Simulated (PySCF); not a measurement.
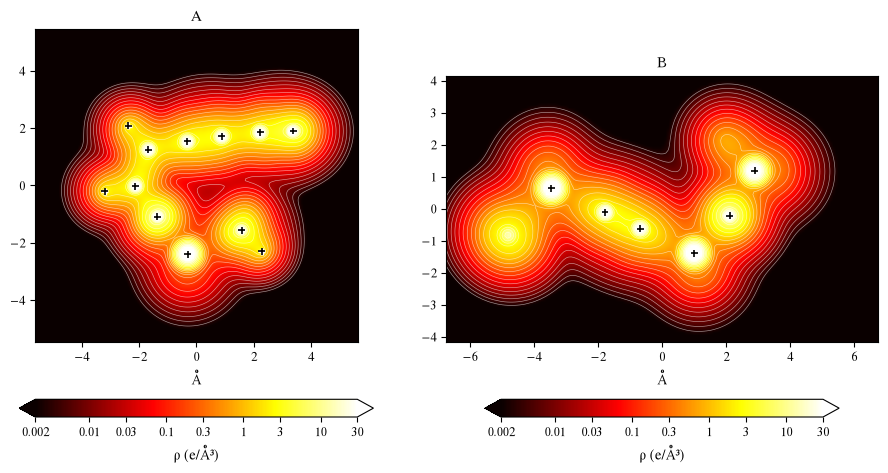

The electron density of 2 systems, each on a plane through atoms (crosses mark nuclei in the plane).

Theory: B3LYP/def2-SVPD, SCF density, gas phase in PySCF 2.14.0.

System 1: C₅H₇AlN₂O, the plane of atoms C4, C5 and H10. Geometry: GFN2-xTB.

```xyz
16

N     2.7007    2.1596   -2.0207
C     2.4626    1.2019   -1.4241
C     2.1011    0.1064   -0.7170
C     1.7300   -0.8626   -0.0812
C     1.2269   -1.9335    0.6483
C    -0.0632   -1.9720    1.0409
O    -0.9492   -1.0357    0.7845
Al   -2.0229    0.2097    0.4212
N    -0.9420    1.5141   -0.7601
H     1.9013   -2.7387    0.8941
H    -0.4241   -2.8250    1.6112
H    -3.1151   -0.2043   -0.5929
H    -2.3276    1.1269    1.6276
H    -1.5036    2.3446   -0.9304
H    -0.7171    1.1025   -1.6658
H    -0.0654    1.8150   -0.3337
```

System 2: C₂H₇ClOSi₃ (SMILES [SiH3]O[SiH2]C#C[SiH2]Cl), the plane of atoms O2, Si3 and C4. Geometry: GFN2-xTB.

```xyz
14

Si   -3.0831    0.1426   -0.3167
O    -2.0061   -0.3296    0.7949
Si   -0.6676   -0.7896    1.5827
C     0.8147   -0.2561    0.5993
C     1.7720    0.1030   -0.0497
Si    3.2514    0.6382   -1.0194
Cl    4.8863   -0.2256   -0.1937
H    -2.3564    0.4662   -1.5429
H    -3.9897   -0.9890   -0.4989
H    -3.7538    1.3080    0.2553
H    -0.7021   -2.2492    1.6700
H    -0.6961   -0.0862    2.8640
H     3.1337    0.1777   -2.4011
H     3.3959    2.0893   -0.9258
```

Q: Which map belongs to which system?

A: Panel A is system 1, C₅H₇AlN₂O: the plane holds N, C, O, Al and H. C–N (1.15 Å): ρ is about 3.5 e/Å³ halfway. Panel B is system 2, C₂H₇ClOSi₃: the plane holds Si, O and C. C–C (1.21 Å): ρ at the midpoint is about 2.8 e/Å³.

Of two timed runs behind this (TDDFT B3LYP/def2-SVPD; inputs of 14 to 16 atoms), the shorter needed 89 s of wall time and the longer 1.8 min, on one thread of Arm Neoverse N1. The hosts were shared, so the times are rough.
